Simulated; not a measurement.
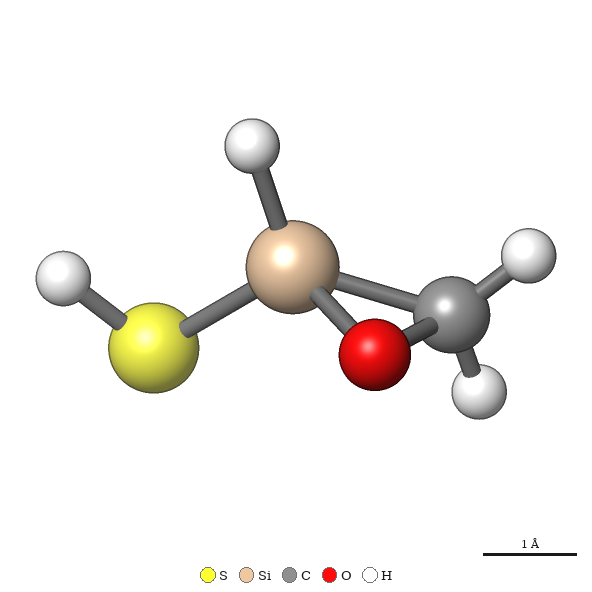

The structure as it stands in the input.

The calculation was set up as follows.

```yaml
crystal:
  periodic: [false, false, false]
  atoms:
    - {symbol: S, position_ang: [-2.067816, 0.127869, -0.741443]}
    - {symbol: Si, position_ang: [-0.127365, 0.443674, 0.030025]}
    - {symbol: C, position_ang: [1.107308, -0.862949, 0.012623]}
    - {symbol: O, position_ang: [0.423354, -0.488510, 1.278143]}
    - {symbol: H, position_ang: [-2.470443, 1.376934, -0.453177]}
    - {symbol: H, position_ang: [0.187657, 1.884515, 0.091957]}
    - {symbol: H, position_ang: [0.862526, -1.873069, -0.310361]}
    - {symbol: H, position_ang: [2.176880, -0.665564, 0.036534]}
basis:
  gaussian: {orbitals: def2-SVP}
magnetization: {spin_polarized: true, initial_magnetization: 0}
hamiltonian: {xc: {name: PBE}}
md: {timestep: 1 fs, n_steps: 30, ensemble: nve, temperature: 500, initial_velocities: maxwell_boltzmann, seed: 761}
```

Command:

```sh
dft run in.yaml --threads 2 --pin off --events-out ev --progress --plain --max-ram 4352MiB
```

Output (its end):

```
mean field -21841.34568143 eV, -802.6546491969 hartree, gradient 2.2e-5 eV, S^2 0.000000; 1 other end points of the search recorded, 0 dependent functions left out
the calculation of the forces begins
reference -21841.34571102 eV, -802.6546502841 hartree; 24, 24 occupied and 60, 60 virtual orbitals, 934 factors
md step    30: t =    30.00 fs  T =   260.8 K  F+E_penalty+E_count = -21841.34568143 eV  E_kin = 0.202252 eV  conserved = -21841.14342960 eV  (31 SCF iters)
Total energy: -21841.34571102 eV, -802.6546502841 hartree
Atom 0 at    -2.148142     0.126257    -0.769415 Å, force     0.720117    -0.133833     0.572544 eV/Å
Atom 1 at    -0.107740     0.479772     0.080309 Å, force    -0.695677    -0.035114    -0.576222 eV/Å
Atom 2 at     1.106967    -0.863731     0.023151 Å, force     1.120538     0.248938    -0.647249 eV/Å
Atom 3 at     0.538022    -0.539258     1.310819 Å, force    -0.945292     0.313216     0.473532 eV/Å
Atom 4 at    -2.237139     1.300122    -1.456894 Å, force     0.210812     0.087195     0.146455 eV/Å
Atom 5 at     0.179203     1.934383     0.136193 Å, force     0.088570     0.136031     0.139739 eV/Å
Atom 6 at     0.796825    -1.788910    -0.431572 Å, force    -0.739260    -1.172918    -0.257788 eV/Å
Atom 7 at     2.209803    -0.862498    -0.038232 Å, force     0.240192     0.556485     0.148990 eV/Å
Dipole moment:     0.054307     0.325346    -0.347028 e Å
```

Self-consistency was reached.

Run time: the run behind this (8 atoms in its input) took 50 s on 2 threads of Arm Neoverse V2. The host was shared, and the program was a development build.
